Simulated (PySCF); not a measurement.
# C6H13BO2 (SMILES CC/C=C\B(OC)OC): what the fields show

```xyz
22

C     2.9642    0.2850    1.0440
C     2.2173   -0.3994   -0.0993
C     1.1727   -1.3446    0.4036
C    -0.1630   -1.1796    0.3852
B    -0.9580    0.0446   -0.1717
O    -0.3281    1.2321   -0.3963
C    -1.0304    2.3404   -0.8956
O    -2.2970    0.0014   -0.4431
C    -3.0815   -1.1470   -0.2882
H     2.2759    0.9129    1.6297
H     3.7699    0.9293    0.6602
H     3.4193   -0.4470    1.7307
H     2.9388   -0.9707   -0.7102
H     1.7588    0.3604   -0.7455
H     1.5720   -2.2650    0.8559
H    -0.7442   -2.0081    0.8096
H    -1.4714    2.1321   -1.8843
H    -0.3251    3.1785   -0.9908
H    -1.8496    2.6393   -0.2216
H    -3.1609   -1.4513    0.7696
H    -2.6844   -2.0002   -0.8636
H    -4.0948   -0.9264   -0.6551
```

Geometry: PBE0-D3(BJ)/def2-SVP.

Computed with PBE0/pcSseg-1, SCF density, gas phase, non-relativistic in PySCF.

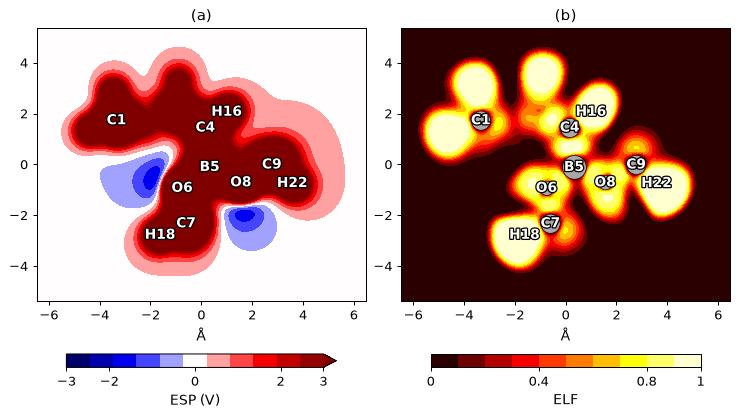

Figure 1. (a) electrostatic potential; (b) ELF on the plane of atoms O8, C9 and H22. Grey discs cover the atomic cores in the ELF map.

Question: Interpret the plot.

Answer: Atoms in the plane: C, B, O and H.
B–O (1.36 Å): the ELF peaks at about 0.90 between the atoms, as expected for a short, strongly polar bond.
C–O (1.40 Å): the ELF peaks at about 0.90 between the atoms: a polar covalent bond.
C–B (1.56 Å): the ELF peaks at about 1 between the atoms, as expected for a shared electron pair.
C–H (1.10 Å): the ELF climbs to about 1 towards the hydrogen, as it does in any bond to H; a covalent bond by its length.
The ELF also peaks beside O8, away from the bonds: lone-pair regions.
In this plane, outside the dense part of the molecule, the potential is most negative (−1.8 V) near O6.

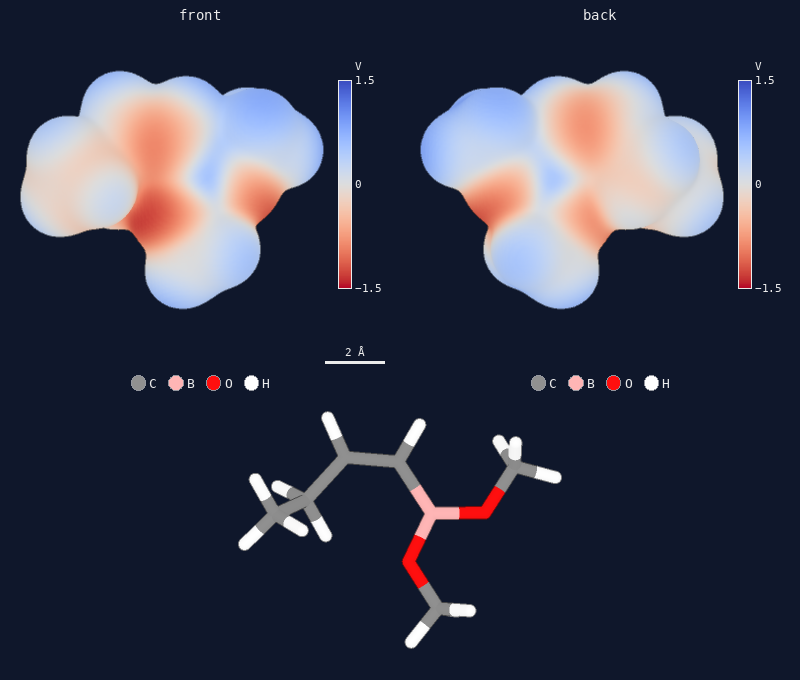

Figure 2. The molecular electrostatic potential painted on the density surface at 0.002 e/bohr³, seen from the front and from behind; red is negative and blue positive. The bare structure is drawn below in the same view.

Question: Describe the electrostatic potential map.

Answer: The most negative region (about −1.3 V, or −30 kcal/mol for a unit charge) lies over O6, the most positive (about +0.8 V, or +18 kcal/mol for a unit charge) over C9, H20 and H22. O6 is a likely acceptor of a hydrogen bond.

Question: How polar is the molecule by this calculation?

Answer: Its dipole moment is 0.99 D.

Timing: the PBE0/pcSseg-1 NMR shielding run behind this (22 atoms in its input) took 89 s of wall time on one thread of Arm Neoverse N1, with a peak memory of 1 GiB. The host was shared, so the time is rough.
